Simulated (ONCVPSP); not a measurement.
**Copper: generating and testing an ONCV potential**

Aim: build the potential from the settings below, then test how well it stands in for the atom: other configurations, scattering, ghost states and the plane-wave cutoff that it needs.

Program: ONCVPSP 4.0.1. Reference atom: PBE, scalar-relativistic, spherical and spin-unpolarised. All values are calculated.

### 1 The atom and the settings

Typed settings, in words:

| Quantity | Value |
| --- | --- |
| element | copper (Cu, Z = 29) |
| type | optimised norm-conserving Vanderbilt (ONCV) |
| frozen core | [Ne] |
| valence charge | 19 |
| reference configuration | 3s2 3p6 3d10 4s1 |
| partial waves | 3s+4s: rc 1.35 bohr, ncon 4, nbas 9, qcut 7.1 1/bohr, 2 projectors; 3p: rc 0.95 bohr, ncon 3, nbas 8, qcut 17.8 1/bohr, 3 projectors, debl 1.1 Ha; 3d: rc 1.35 bohr, ncon 4, nbas 8, qcut 14.2 1/bohr, 3 projectors, debl 1.7 Ha |
| local potential | polynomial inside 0.80 bohr (lpopt 2, dvloc0 4 Ha) |
| core correction | not asked for |

An earlier all-electron run gives the scale for the radii.

All-electron outer shells of the reference configuration (PBE, scalar-relativistic, ld1.x):

| shell | level (eV) | outermost node (bohr) | outermost maximum (bohr) |
| --- | --- | --- | --- |
| 2p | -916.98 | – | 0.16 |
| 3s | -114.70 | 0.29 | 0.61 |
| 3p | -72.14 | 0.26 | 0.62 |
| 3d | -5.04 | – | 0.60 |
| 4s | -4.61 | 0.89 | 2.27 |
| 4p | -0.70 | 0.97 | 3.65 |

### 2 The generation run

Input file Cu.dat:

```
# ATOM AND REFERENCE CONFIGURATION
# atsym  z   nc   nv     iexc    psfile
  Cu 29.00    3    4        4      upf
#
#   n    l    f
    1    0    2.00
    2    0    2.00
    2    1    6.00
    3    0    2.00
    3    1    6.00
    3    2   10.00
    4    0    1.00
#
# PSEUDOPOTENTIAL AND OPTIMIZATION
# lmax
    2
#
#   l,   rc,      ep,       ncon, nbas, qcut
    0    1.35    0.00    4    9    7.10
    1    0.95    0.00    3    8   17.80
    2    1.35    0.00    4    8   14.20
#
# LOCAL POTENTIAL
# lloc, lpopt,  rc(5),   dvloc0
    4    2    0.80    4.00
#
# VANDERBILT-KLEINMAN-BYLANDER PROJECTORs
# l, nproj, debl
    0    2    1.20
    1    3    1.10
    2    3    1.70
#
# MODEL CORE CHARGE
# icmod, fcfact, rcfact
    0    0.00    0.00
#
# LOG DERIVATIVE ANALYSIS
# epsh1, epsh2, depsh
   -6.00    5.00    0.04
#
# OUTPUT GRID
# rlmax, drl
    6.00    0.01
#
# TEST CONFIGURATIONS
# ncnf
    4
# nvcnf
#   n    l    f
    4
    3    0    2.00
    3    1    6.00
    3    2   10.00
    4    0    0.00
#
    4
    3    0    2.00
    3    1    6.00
    3    2    9.00
    4    0    0.00
#
    4
    3    0    2.00
    3    1    6.00
    3    2    8.00
    4    0    0.00
#
    4
    3    0    2.00
    3    1    6.00
    3    2    9.00
    4    0    1.00
#
```

Run with:

```bash
$ oncvpsp.x < Cu.dat > Cu.out
```

Output in Cu.out (without the consistency checks and plot data):

```text
ONCVPSP  (Optimized Norm-Conservinng Vanderbilt PSeudopotential)
scalar-relativistic version 4.0.1

#   n    l    f        energy (Ha)
    1    0    2.00    -3.2527452E+02
    2    0    2.00    -3.9045224E+01
    2    1    6.00    -3.3698282E+01
    3    0    2.00    -4.2152924E+00
    3    1    6.00    -2.6512387E+00
    3    2   10.00    -1.8516466E-01
    4    0    1.00    -1.6941097E-01

Reference configufation results
  iterations    31
  all-electron total energy (Ha)   -1.65484922D+03

Begin loop to  construct optimized pseudo wave functions
and semi-local pseudopoentials for all angular momenta

Calculating optimized projector #   1

 for l=   0

    Fraction of norm inside rc  0.975684
    Optimizing pswf for qcut=   7.09 a_B^-1,  ecut=  25.15 Ha
    Residual kinetic energy error=  5.92D-06 Ha

    Energy error per electron        Cutoff
         Ha          eV             Ha
         0.01000     0.27211       13.31
         0.00100     0.02721       16.99
         0.00010     0.00272       20.10
         0.00001     0.00027       23.67

Calculating optimized projector #   2

 for l=   0

    Fraction of norm inside rc  0.048643
    Optimizing pswf for qcut=   7.09 a_B^-1,  ecut=  25.15 Ha
    Residual kinetic energy error=  3.50D-05 Ha

    Energy error per electron        Cutoff
         Ha          eV             Ha
         0.01000     0.27211        8.74
         0.00100     0.02721       12.71
         0.00010     0.00272       16.45
         0.00001     0.00027       68.43

WARNING wellstate: negative energy specified for n= 4 l=  1
WARNING scattering state with energy  0.25000000
WARNING will be used for the first projector

   Wellstate for l =  1  n =  4
     eigenvalue =   0.2500
     asymptotic potential =   0.7500
     half-point radius =  3.5422

   Wellstate for l =  1  n =  5
     eigenvalue =   1.3500
     asymptotic potential =   1.8500
     half-point radius =  3.6552

Calculating optimized projector #   1

 for l=   1

    Fraction of norm inside rc  0.776135
    Optimizing pswf for qcut=  17.81 a_B^-1,  ecut= 158.54 Ha
    Residual kinetic energy error=  8.00D-09 Ha

    Energy error per electron        Cutoff
         Ha          eV             Ha
         0.01000     0.27211       34.53
         0.00100     0.02721       79.40
         0.00010     0.00272      102.57
         0.00001     0.00027      120.18

Calculating optimized projector #   2

 for l=   1

    Fraction of norm inside rc  0.033248
    Optimizing pswf for qcut=  17.81 a_B^-1,  ecut= 158.54 Ha
    Residual kinetic energy error=  5.82D-10 Ha

    Energy error per electron        Cutoff
         Ha          eV             Ha
         0.01000     0.27211       24.62
         0.00100     0.02721       35.28
         0.00010     0.00272       80.40
         0.00001     0.00027      104.24

Calculating optimized projector #   3

 for l=   1

    Fraction of norm inside rc  0.029095
    Optimizing pswf for qcut=  17.81 a_B^-1,  ecut= 158.54 Ha
    Residual kinetic energy error=  7.20D-10 Ha

    Energy error per electron        Cutoff
         Ha          eV             Ha
         0.01000     0.27211       25.49
         0.00100     0.02721       36.10
         0.00010     0.00272       82.33
         0.00001     0.00027      105.65

   Wellstate for l =  2  n =  5
     eigenvalue =   1.5148
     asymptotic potential =   2.0148
     half-point radius =  4.2603

   Wellstate for l =  2  n =  5
     eigenvalue =   3.2148
     asymptotic potential =   3.7148
     half-point radius =  2.7901

Calculating optimized projector #   1

 for l=   2

    Fraction of norm inside rc  0.767557
    Optimizing pswf for qcut=  14.21 a_B^-1,  ecut= 101.03 Ha
    Residual kinetic energy error=  9.68D-06 Ha

    Energy error per electron        Cutoff
         Ha          eV             Ha
         0.01000     0.27211       58.33
         0.00100     0.02721       70.17
         0.00010     0.00272       80.42
         0.00001     0.00027       97.93

Calculating optimized projector #   2

 for l=   2

    Fraction of norm inside rc  0.057970
    Optimizing pswf for qcut=  14.21 a_B^-1,  ecut= 101.03 Ha
    Residual kinetic energy error=  2.04D-08 Ha

    Energy error per electron        Cutoff
         Ha          eV             Ha
         0.01000     0.27211       50.42
         0.00100     0.02721       64.26
         0.00010     0.00272       75.54
         0.00001     0.00027       84.50

Calculating optimized projector #   3

 for l=   2

    Fraction of norm inside rc  0.113248
    Optimizing pswf for qcut=  14.21 a_B^-1,  ecut= 101.03 Ha
    Residual kinetic energy error=  1.28D-07 Ha

    Energy error per electron        Cutoff
         Ha          eV             Ha
         0.01000     0.27211       57.65
         0.00100     0.02721       70.93
         0.00010     0.00272       81.32
         0.00001     0.00027       89.59

Construct Vanderbilt / Kleinmman-Bylander projectors

B matrix Hermiticity error, ll=   0
   1   2    4.1661E-04

  Orthonormal projector coefficients -5.7382E+00  2.0955E+00

B matrix Hermiticity error, ll=   1
   1   2    3.4324E-04
   1   3   -4.7357E-04
   2   3    3.5699E-05

  Orthonormal projector coefficients -4.5048E+00 -2.3399E+00  6.7689E-01

B matrix Hermiticity error, ll=   2
   1   2   -1.5879E-04
   1   3   -3.5626E-04
   2   3   -8.0570E-05

  Orthonormal projector coefficients -1.8969E+01 -7.0066E+00 -1.0212E+00

Pseudoatom total energy -194.602149

Diagnostic tests using Vanderbilt-Kleinman-Bylander pseudopotentials
  1 or more projectors used as specified by nproj input data

   l    rcore       rmatch      e in        delta e   norm test  slope test

   0   1.3525947   1.3936624  -4.2152924   0.0000013   1.0004934   1.0004640
   0   1.3525947   1.3936624  -0.1694110   0.0000014   0.9999934   1.0000004

   1   0.9503571   0.9792120  -2.6512387  -0.0004041   1.0002596   1.0001732
   1   0.9503571   0.9792120   0.2500000  -0.0006649   1.0004935   1.0004935
   1   0.9503571   0.9792120   1.3500000  -0.0006701   1.0005409   1.0005409

   2   1.3525947   1.3936624  -0.1851647  -0.0000052   1.0001401   1.0001442
   2   1.3525947   1.3936624   1.5148353   0.0000152   1.0002867   1.0002867
   2   1.3525947   1.3936624   3.2148353   0.0000744   1.0002884   1.0002884

 Testing for bound ghosts
   n   l    E NL Schr. Eq   E Basis Diag.   E Cutoff

   1   0       -4.215291       -4.215287    191.93
   2   0       -0.169410       -0.050837    191.93

   2   1       -2.651643       -2.650976    437.75

   3   2       -0.185170       -0.180059    242.31

 Testing for highly-localized positive-energy ghosts
       l    <radius>/rc     E Basis Diag.   E Cutoff

Test configuration 0

   n   l     f        eae           eps        diff
   1   0  2.0000 -325.27451999
   2   0  2.0000  -39.04522397
   2   1  6.0000  -33.69828223
   3   0  2.0000   -4.21529237   -4.21529102    1.35D-06
   3   1  6.0000   -2.65123870   -2.65164284   -4.04D-04
   3   2 10.0000   -0.18516466   -0.18516981   -5.15D-06
   4   0  1.0000   -0.16941097   -0.16940961    1.36D-06

    Total energies and differences
      AE_ref= -1.65484922D+03  AE_tst= -1.65484922D+03  dif=  0.00D+00
      PS_ref= -1.94602149D+02  PS_tst= -1.94602149D+02  dif= -5.53D-11
      PSP excitation error=  5.53D-11

Test configuration 1

   n   l     f        eae           eps        diff
   1   0  2.0000 -325.59186900
   2   0  2.0000  -39.35290449
   2   1  6.0000  -34.00678728
   3   0  2.0000   -4.53200588   -4.53115924    8.47D-04
   3   1  6.0000   -2.96913099   -2.96905784    7.32D-05
   3   2 10.0000   -0.50194273   -0.50200965   -6.69D-05

    Total energies and differences
      AE_ref= -1.65484922D+03  AE_tst= -1.65454971D+03  dif=  3.00D-01
      PS_ref= -1.94602149D+02  PS_tst= -1.94302772D+02  dif=  2.99D-01
      PSP excitation error=  1.36D-04

Test configuration 2

   n   l     f        eae           eps        diff
   1   0  2.0000 -326.21755518
   2   0  2.0000  -39.99094519
   2   1  6.0000  -34.64342349
   3   0  2.0000   -5.15541721   -5.15548812   -7.09D-05
   3   1  6.0000   -3.58743895   -3.58792887   -4.90D-04
   3   2  9.0000   -1.08881248   -1.08864104    1.71D-04

    Total energies and differences
      AE_ref= -1.65484922D+03  AE_tst= -1.65376575D+03  dif=  1.08D+00
      PS_ref= -1.94602149D+02  PS_tst= -1.93518716D+02  dif=  1.08D+00
      PSP excitation error=  3.56D-05

Test configuration 3

psatom: WARNING lschvkbb convergence error n,l,iter=   3   2   3
ea(ii),et,emin,emax -1.851698E-01 -2.036868E-01 -2.036868E-01 -2.036868E-01
run_config: WARNING for fully non-local PS atom, stg. 1
 WARNING no output for configuration 4

Test configuration 4

   n   l     f        eae           eps        diff
   1   0  2.0000 -325.81263456
   2   0  2.0000  -39.59730067
   2   1  6.0000  -34.24885343
   3   0  2.0000   -4.75494132   -4.75517994   -2.39D-04
   3   1  6.0000   -3.18662909   -3.18709584   -4.67D-04
   3   2  9.0000   -0.69298089   -0.69238491    5.96D-04
   4   0  1.0000   -0.49961358   -0.49978058   -1.67D-04

    Total energies and differences
      AE_ref= -1.65484922D+03  AE_tst= -1.65442365D+03  dif=  4.26D-01
      PS_ref= -1.94602149D+02  PS_tst= -1.94176810D+02  dif=  4.25D-01
      PSP excitation error=  2.31D-04
```

It took 4.7 s on 1 thread of Intel Xeon Platinum 8488C, shared host.

The projector energies used in the p channel were -2.651, 0.250, 1.350 Ha; the program set a typed value aside.

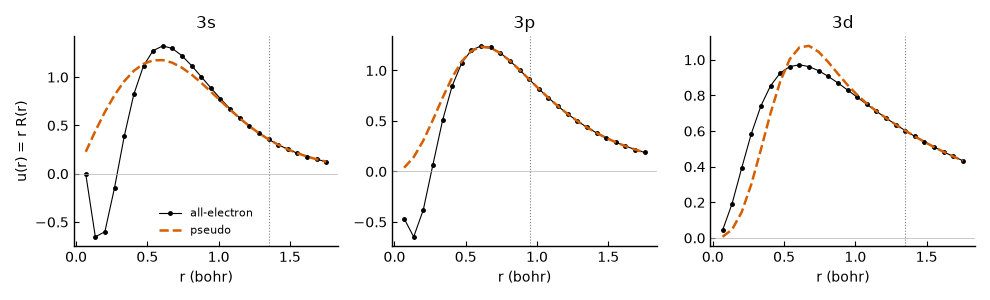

Bound waves of the atom and their pseudo partners (3s, 3p, 3d), with the matching radii dotted. The curves join 26 sampled radii, too few to resolve the innermost nodes.

### 3 Transferability, from the output's test configurations

1 test gave no usable energy difference (3s2 3p6 3d8 4s0).

Excitation and ionisation energies from 3s2 3p6 3d10 4s1, with the error of the potential.

```tsv
valence configuration	charge	ΔE all-electron (eV)	error AE − PS (meV)
3s2 3p6 3d10 4s0	+1	8.150	+3.7
3s2 3p6 3d9 4s0	+2	29.483	+1.0
3s2 3p6 3d9 4s1	+1	11.580	+6.3
```

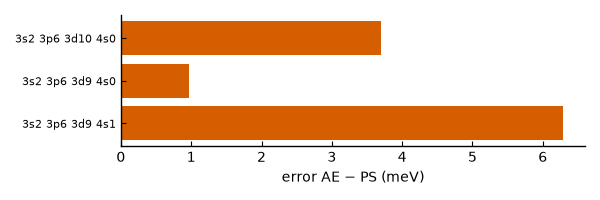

Error of the potential in each test configuration.

### 4 Does it scatter like the atom?

Taken from the files of the generation run. The phase is arctan(r·R′/R) of the radial function R, unwrapped, with energies in Ha. A pole is an energy at which the radial function vanishes at the test radius. The pseudo phase is shifted by a multiple of π to meet the all-electron one at the reference energy. Levels narrower than the energy grid can be missing from the poles. The last column is the largest difference on the grid between −0.5 and +0.5 Ha.

| channel | radius (bohr) | reference (Ha) | poles AE | poles PS | window around the reference with phases within 0.05 rad (Ha) | largest difference near zero (rad) |
| --- | --- | --- | --- | --- | --- | --- |
| s | 1.37 | -0.17 | -3.90 | -3.90 | below 2.7 | 0.003 |
| p | 0.96 | -2.65 | 0.15 | 0.15 | the whole range | 0.000 |
| d | 1.37 | -0.19 | 0.51 | 0.51 | the whole range | 0.000 |

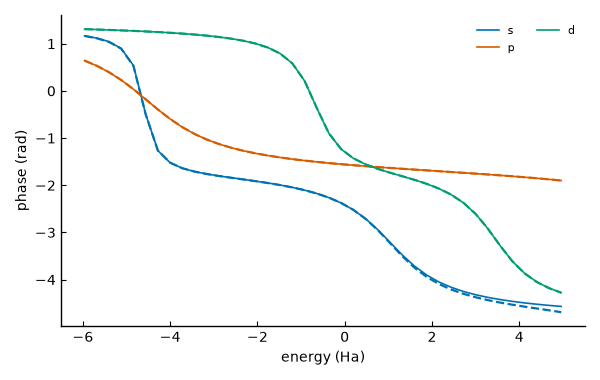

Phases by channel: all-electron solid, pseudo dashed.

### 5 Plane-wave cutoff and ghosts

From the same output: the cutoffs (Ha) at which the residual kinetic energy of the hardest occupied pseudo-wave falls to 1 and 0.1 mHa per electron are 79 Ha and 103 Ha.

The program's own ghost test: no bound ghost flagged; no localised positive-energy state flagged.

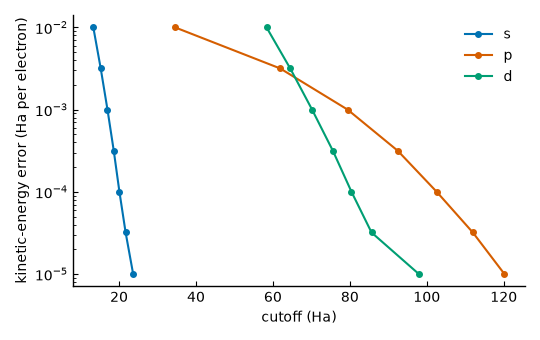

Convergence profile of the first projector's wave in each channel.

### 6 Summary of results

```
                                                quantity                                            value
  cutoffs for 1 and 0.1 mHa per electron, occupied waves                                 79 Ha and 103 Ha
                                            bound ghosts                                       none found
                                          GHOST(+) flags                               none at low energy
                       largest miss of a reference level                                      11 meV (3p)
                            largest test error (AE − PS)  +6.3 meV, for 3s2 3p6 3d9 4s1 (1 test unsolved)
largest phase difference near zero energy, channels read                                        0.003 rad
                 projector energies reset by the program                       p: -2.651, 0.250, 1.350 Ha
```

By total energies transferability is good where solved: the largest error is 6.3 meV on 11.6 eV, for 3s2 3p6 3d9 4s1. Of the tests 1 gave no usable energy difference, which is a warning in itself. The potential is very hard: the looser tolerance needs 79 Ha. No bound ghost shows below the valence levels. Near zero energy the phases of the channels with partial waves agree within 0.003 rad. All of this concerns the isolated atom, not yet a solid.
